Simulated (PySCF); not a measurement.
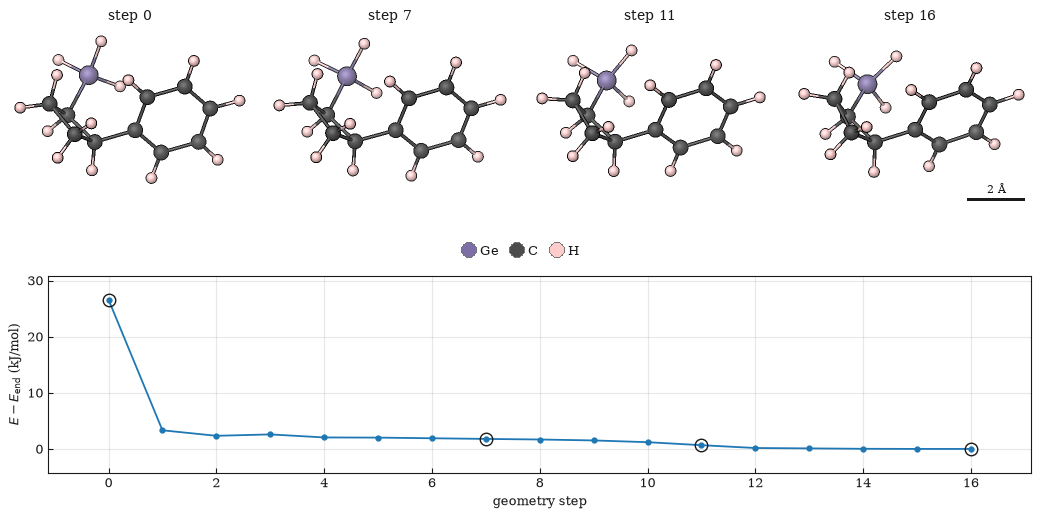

Frames of a relaxation of C10H14Ge, marked on the history of the run. A ball-and-stick model, seen at a tilt.

The start comes from GFN2-xTB. Its atoms were then displaced at random by about 0.01 Å.

Level of theory: PBE0-D3(BJ)/def2-SVP geometry optimisation, gas phase (PySCF). 

> What happens along the run?

The largest move after the best rigid fit is that of an H atom, 1.08 Å. Largest moves by element: H 1.08 Å, Ge 0.46 Å, C 0.44 Å. Among the contacts that change: Ge–H 1.478 → 1.541 Å, C–C 1.577 → 1.538 Å, C–H 1.063 → 1.100 Å, Ge–H 1.511 → 1.539 Å. Among the angles between lasting bonds that change: C–Ge–H 115.7° → 110.9°, H–Ge–H 104.2° → 108.6°, C–C–H 114.1° → 118.2°. Among other motions, torsion angles change about C–C by about 20°. Over 16 geometry steps the energy falls by 26.6 kJ/mol. From step 0 to 7: an H atom moves most (0.32 Å), energy −24.8 kJ/mol. From step 7 to 11: an H atom moves most (0.48 Å), energy −1.12 kJ/mol. From step 11 to 16: an H atom moves most (0.32 Å), energy −0.67 kJ/mol.

Time and hardware: the PBE0-D3(BJ)/def2-SVP geometry optimisation behind this (25 atoms in its input) took 15 min of wall time on 2 threads of AMD EPYC, with a peak memory of 1.5 GiB. The host was shared with other jobs.
